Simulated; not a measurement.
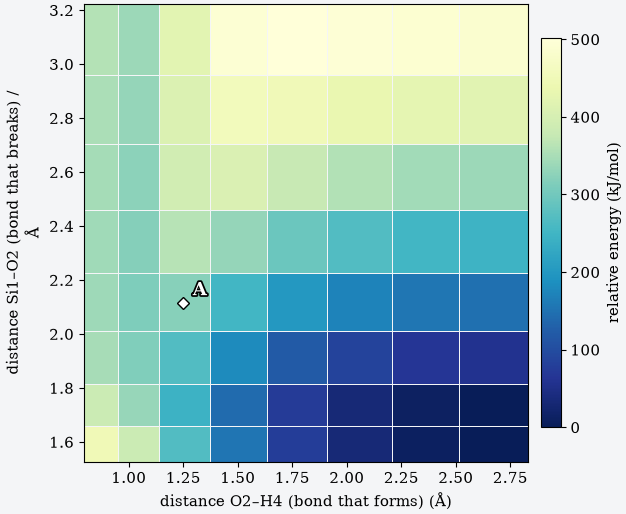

The reacting system CH4Cl2OSi (fragments CH₄Cl₂OSi where the first distance is long, CH₂Cl₂Si + H₂O where the second is long). Coordinates scanned: (1) distance O2–H4 (bond that forms); (2) distance Si1–O2 (bond that breaks). Relaxed at each point: all other coordinates. The scan uses an 8 × 8 grid. Points are written as (first, second). Energies are in kJ/mol, from the lowest grid point. Energies and slopes of some neighbouring points disagree (a jump in structure or state, or too coarse a mesh). The reference is spin-restricted, so regions where a bond is pulled apart into radicals lie too high. Level of theory: RKS B3LYP-D4/def2-SVP.

In the figure: one coloured cell a grid point, the point A.

Which way does the force act at A, and how strong is it?

A, at (1.249 Å, 2.113 Å), is not a stationary point. The computed force is 270 kJ/mol for each Å towards larger values of the first coordinate and 270 kJ/mol for each Å towards smaller values of the second coordinate.

Time and hardware: the run behind this (9 atoms in its input) took 29 min of wall time on one thread of Arm Neoverse V2. Launch command: `dft run input.yaml --threads 1 --pin off --max-ram 2560MiB --backend cpu --events-out ev --progress --plain --runs-dir out`. The host was shared, and the program was a development build.
